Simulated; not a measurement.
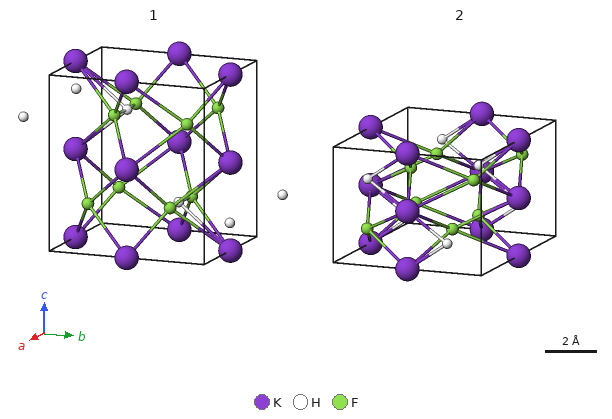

Two geometries of crystalline KHF2 (built on the Na2ZnGe type) (coarse preliminary run), drawn at one scale. One is the start of a relaxation, the other its converged end. Style: ball-and-stick. Shown: the conventional cell (2 times the calculation's cell), slightly off an axis. Lengths and directions refer to the drawn axes.

Level of theory: DFT PBE, scalar-relativistic, plane waves, PAW. Settings: plane-wave cutoff 420 eV; k-point mesh 4 × 4 × 4; occupations gaussian; smearing width 0.1 eV; collinear spin; cell and atoms relaxed; force threshold 0.04 eV/Å; at most 70 steps.

Question: Which of the two is the end point?

Answer: Structure 1 is the relaxed one. Case: Na2ZnGe type (Cmcm, No. 63). The largest moves relative to the cell, 2.64 Å, are those of H atoms. Largest moves by element: H 2.64 Å, F 0.31 Å. K stays in place. Cell: a 7.854 → 5.555 Å (−29.3 %), b 6.340 → 6.633 Å (+4.6 %), c 4.700 → 7.153 Å (+52.2 %). Volume +12.6 %. Among the contacts that change: H–K 2.069 → 4.768 Å, H–K 4.784 → 2.845 Å, F–H 2.729 → 1.146 Å, K–K 2.350 → 3.577 Å. Bonds break, among them: H–K (2.07 → 4.77 Å). Bond angles that change, for instance: K–F–K 119.0° → 98.5°, K–F–K 143.8° → 159.6°. The space group stays Cmcm (No. 63). Over 25 accepted moves (29 points after the start) the energy falls by 2162 meV per atom. Largest force component: 1.9 eV/Å at the start, 0.0065 eV/Å at the end. The pressure goes from 6.09 to 0.05 GPa. The SCF was repeated 4 times at an unchanged geometry on a basis and grid sized afresh for the cell, which shifted the energy by 52.4 meV per atom at most. The program noted that the starting moments weren't kept. The run may lie on a higher electronic state than the lowest, so the end point isn't shown to be the ground-state structure. The run took 6.7 min on 1 thread of Arm Neoverse V2, on a shared host, peak memory 0.61 GiB.
